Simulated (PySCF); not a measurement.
**Run report: CH6BrFGe2, spin–spin coupling calculation**

CH6BrFGe2, computed with X3LYP/pcSseg-0 indirect spin-spin coupling, non-relativistic, gas phase (PySCF 2.14.0).

The geometry comes from this level: GFN2-xTB. Figures and captions count atoms from 1; the log counts them from 0 in places.

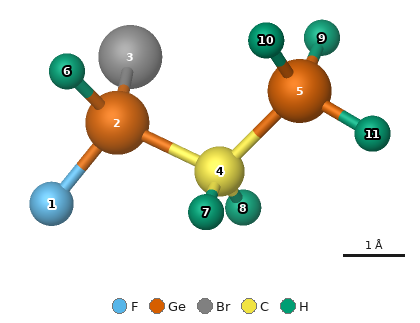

Figure 1. The structure (ball-and-stick view, seen at a tilt; atoms are numbered from 1 in the order of the input). Sticks mark near contacts. Bond lengths as drawn: Br–Ge 2.27 Å, C–Ge 1.97 to 1.98 Å, C–H 1.09 Å, F–Ge 1.77 Å and Ge–H 1.49 to 1.52 Å.

## The input
```
{"job": {"kind": "j", "xc": "X3LYP", "basis": "pcSseg-0"}, "charge": 0, "multiplicity": 1}
F      2.896115    -0.923653    -0.332911
Ge     1.539662     0.210351    -0.383487
Br     2.095236     1.881871     1.053194
C     -0.041102    -0.804742     0.226838
Ge    -1.710671     0.235959     0.111440
H      1.641165     0.743166    -1.799695
H     -0.115583    -1.705806    -0.381785
H      0.135031    -1.118211     1.257916
H     -1.652451     1.431839     0.999516
H     -1.931503     0.690455    -1.295243
H     -2.850475    -0.638559     0.518253
```

The first line tells a small driver script what to run in PySCF; the rest is the geometry in Å.

Hardware: 1 CPU thread, shared host.

Run as:
```bash
OMP_NUM_THREADS=1 python <driver script> task.json out
```

## Output
```
coarse grid: 47480 points
cycle   1  E = -6861.5111120967  dE = -3.595e+00  |g| = 7.194e-01  |ddm| = 3.376e+00
cycle   2  E = -6861.3235242613  dE =  1.876e-01  |g| = 1.277e+00  |ddm| = 2.398e+00
cycle   3  E = -6861.6068397130  dE = -2.833e-01  |g| = 1.544e-01  |ddm| = 1.619e+00
cycle   4  E = -6861.6117469010  dE = -4.907e-03  |g| = 6.024e-02  |ddm| = 2.897e-01
cycle   5  E = -6861.6125873130  dE = -8.404e-04  |g| = 1.409e-02  |ddm| = 7.867e-02
cycle   6  E = -6861.6126413564  dE = -5.404e-05  |g| = 4.428e-03  |ddm| = 2.634e-02
cycle   7  E = -6861.6126459335  dE = -4.577e-06  |g| = 7.803e-04  |ddm| = 6.605e-03
final grid: 94200 points
cycle   8  E = -6861.6125689481  dE =  4.223e-08  |g| = 1.197e-03  |ddm| = 2.991e-03
cycle   9  E = -6861.6125685702  dE =  3.779e-07  |g| = 1.958e-03  |ddm| = 3.530e-03
cycle  10  E = -6861.6125692148  dE = -6.446e-07  |g| = 1.151e-04  |ddm| = 2.038e-03
cycle  11  E = -6861.6125692183  dE = -3.478e-09  |g| = 1.546e-05  |ddm| = 2.192e-04
cycle  12  E = -6861.6125692184  dE = -1.091e-10  |g| = 4.575e-06  |ddm| = 3.289e-05
```

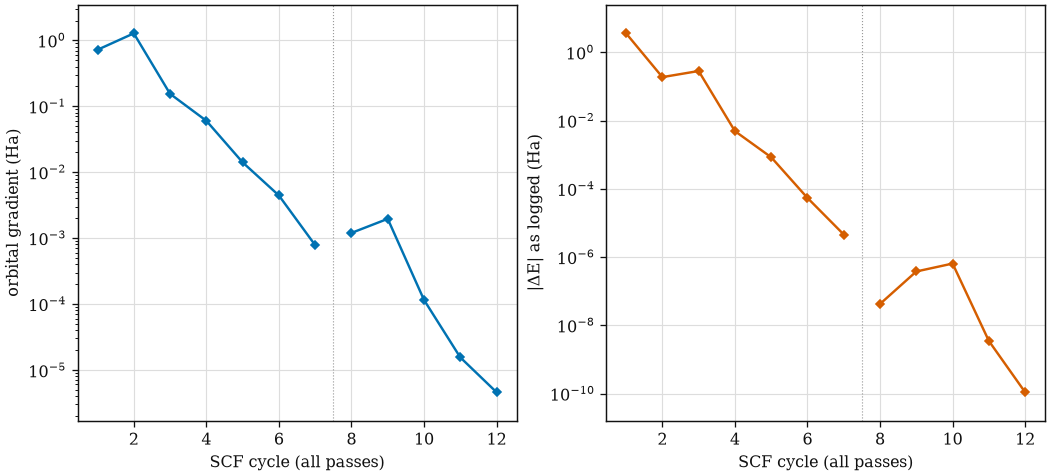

Figure 2. Convergence of the self-consistent field: orbital gradient and size of the energy change against the SCF cycle. The dotted line marks the change from a coarse to the final integration grid. The first 7 cycles use a coarse grid, the final grid takes over at cycle 8, and the field converges after 12 cycles in all.

```
converged SCF energy = -6861.6125692184

Indirect spin-spin couplings (Hz)
  i      j    bonds     total        FC       PSO       DSO        SD
  0 F    3 C    2     15.998    15.734    -2.145    -0.094     2.502
  0 F    5 H    2     51.733    55.118    -1.232    -1.326    -0.826
  0 F    6 H    3      0.692    -0.959     1.418     0.453    -0.221
  0 F    7 H    3     -1.105    -1.651     0.610     0.237    -0.302
  0 F    8 H    4     -1.626    -0.356     0.561    -1.766    -0.065
  0 F    9 H    4     -1.538    -0.632     0.656    -1.511    -0.051
  0 F   10 H    4      5.431     6.317     0.571    -1.551     0.093
  3 C    5 H    2     25.943    26.570     0.024    -0.651         -
  3 C    6 H    1    148.828   145.423     1.693     1.713         -
  3 C    7 H    1    151.190   147.814     1.634     1.742         -
  3 C    8 H    2      5.626     5.913     0.120    -0.406         -
  3 C    9 H    2      6.456     6.737     0.113    -0.395         -
  3 C   10 H    2      4.808     5.056     0.139    -0.387         -
  5 H    6 H    3     -2.451    -1.591     0.163    -1.022         -
  5 H    7 H    3      1.330     4.580     0.708    -3.957         -
  5 H    8 H    4     -0.806    -0.005     0.139    -0.940         -
  5 H    9 H    4      1.274    -0.004    -0.244     1.522         -
  5 H   10 H    4     -1.719     0.126     0.358    -2.202         -
  6 H    7 H    2    -11.142   -11.978     0.880    -0.044         -
  6 H    8 H    3      4.255     7.214     0.716    -3.674         -
  6 H    9 H    3     -0.004     0.336     0.100    -0.441         -
  6 H   10 H    3      1.200     1.341     0.043    -0.183         -
  7 H    8 H    3      0.569     0.725     0.062    -0.218         -
  7 H    9 H    3      4.614     7.533     0.714    -3.632         -
  7 H   10 H    3      0.707     0.971     0.077    -0.341         -
  8 H    9 H    2      0.424     4.099     0.509    -4.184         -
  8 H   10 H    2      0.017     3.980     0.553    -4.515         -
  9 H   10 H    2     -0.803     3.027     0.530    -4.360         -
```

## Key numbers

| quantity | value |
| --- | --- |
| outcome | converged |
| total energy | −6861.612569 hartree |
| HOMO | −8.23 eV |
| LUMO | −0.59 eV |
| dipole moment | 3.20 D |
| wall time | 14 s |
| peak memory | 0.81 GiB |

## Notes

Settings chosen away from the usual ones: X3LYP/pcSseg-0. Spin–orbit coupling is left out, which matters for the heavy atoms.

Hardware: one thread of Arm Neoverse V2. The machine was shared with other jobs.
